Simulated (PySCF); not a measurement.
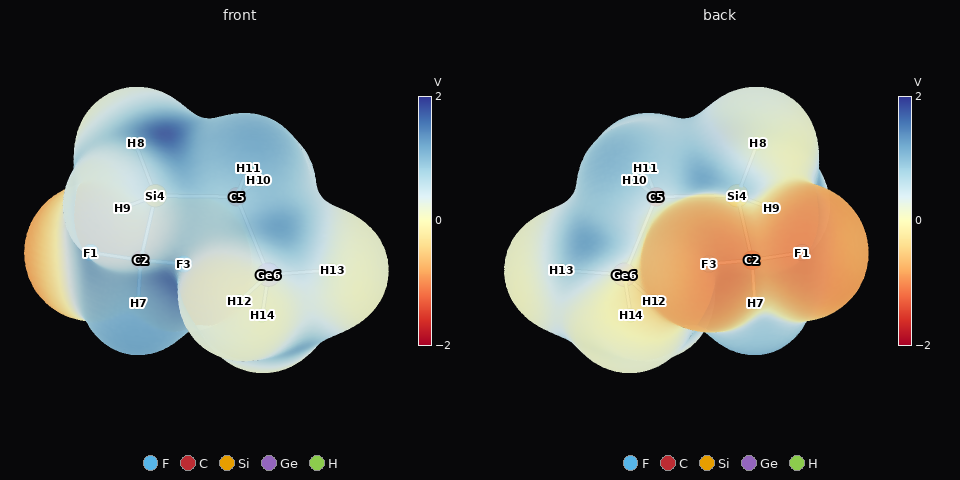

Figure. C2H8F2GeSi. The electrostatic potential painted on the density surface at 0.002 e/bohr³, seen from the front and from behind; red is negative and blue positive.

Geometry: GFN2-xTB.

All numbers below come from PySCF 2.14.0, CAM-B3LYP/def2-SVPD, SCF density, gas phase.

```xyz
14

F     2.7676    1.4200   -0.2772
C     1.4934    0.9920   -0.4845
F     1.5330    0.2193   -1.6117
Si    0.8423   -0.0474    1.0151
C    -0.5268   -1.1339    0.2894
Ge   -1.7697   -0.1656   -0.9011
H     0.8942    1.8791   -0.7364
H     1.9774   -0.8199    1.5203
H     0.3600    0.9344    1.9904
H    -0.0803   -1.9452   -0.2861
H    -1.0974   -1.5950    1.0949
H    -2.3977    0.9896   -0.1837
H    -2.8800   -1.0802   -1.3230
H    -1.1167    0.3524   -2.1337
```

Which sites attract a positive test charge, and which a negative one?

A positive charge is drawn to the negative regions and a negative charge to the positive ones. The most negative region (about −1.0 V) lies over F1 and F3, the most positive (about +1.6 V) over Si4 and Ge6.

What dipole moment does the calculation give?

Its dipole moment is 2.39 D.

The TDDFT CAM-B3LYP/def2-SVPD run behind this (14 atoms in its input) took 70 s (wall time) on one thread of Arm Neoverse V1, with a peak memory of 0.96 GiB. The host was shared with other jobs, which can slow a run.
